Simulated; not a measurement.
```
Cu Pd C N
1.0
     5.96793    0.00000    0.00000
     0.00000    5.96793    0.00000
     0.00000    0.00000    5.96793
Cu Pd C N
1 1 4 4
Direct
  0.00000 0.00000 0.00000
  0.50000 0.50000 0.50000
  0.18752 0.18752 0.18752
  0.18752 0.81248 0.81248
  0.81248 0.18752 0.81248
  0.81248 0.81248 0.18752
  0.30110 0.30110 0.30110
  0.30110 0.69890 0.69890
  0.69890 0.30110 0.69890
  0.69890 0.69890 0.30110
```

Space group P-43m; a structure generated by program, which may or may not match a known phase; spin-polarised.

These are results of an electronic-structure code, DFT PBE, scalar-relativistic, plane waves, PAW, not measurements.

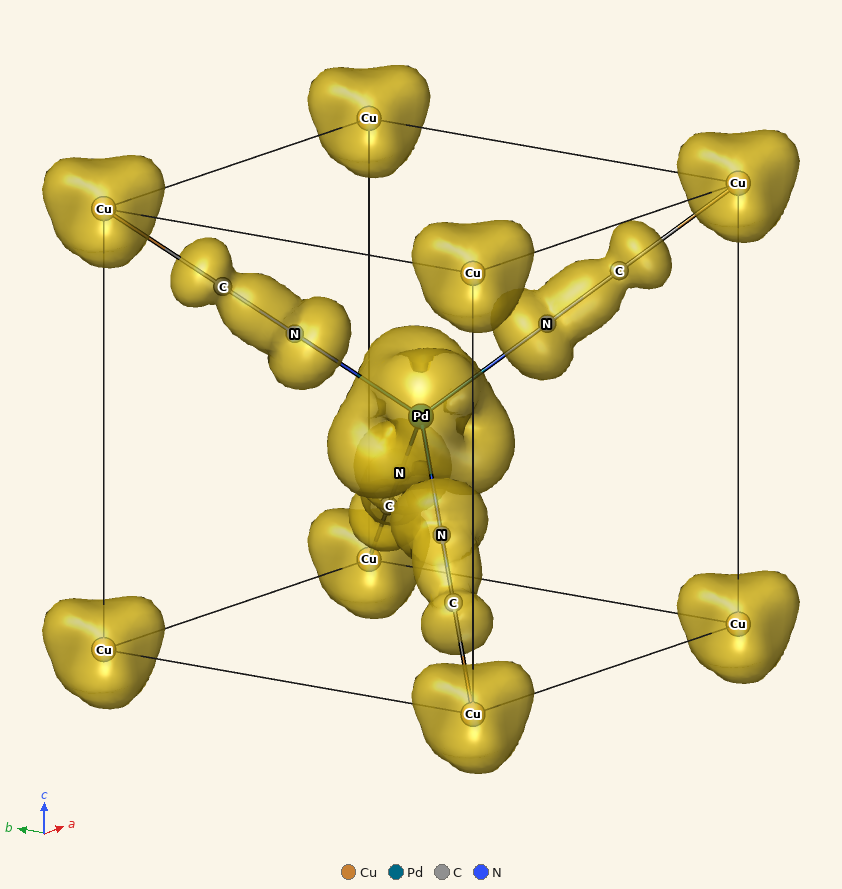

CuPdC$_{4}$N$_{4}$. Isosurface of the spin density (up minus down) at +0.04 e/Å³ (yellow), seen at an oblique angle. Sticks mark near contacts.

In a PAW calculation such maps are meaningful between the atoms, not at the nuclei.

Question: Describe the spin distribution.

Answer: The largest spin moments sit on Cu: +0.4 μB; Pd: +1.2 μB in one cell of 10 atoms, with smaller moments on other sites: N (up to +0.07 μB): parallel main moments (a ferromagnetic arrangement) in this solution. The cell of the calculation (10 atoms) carries 3.0 μB of net spin moment.

The PBE cell relaxation behind this (10 atoms in its input) needed 2.3 min (wall time) on one thread of AMD EPYC 9R45 (Zen 5), with a peak memory of 0.72 GiB. The command was `dft run input.yaml --threads 1 --pin off --max-ram 2560MiB --backend cpu --events-out ev --progress --plain --runs-dir out`. The host was shared with other jobs. The program was a development build.
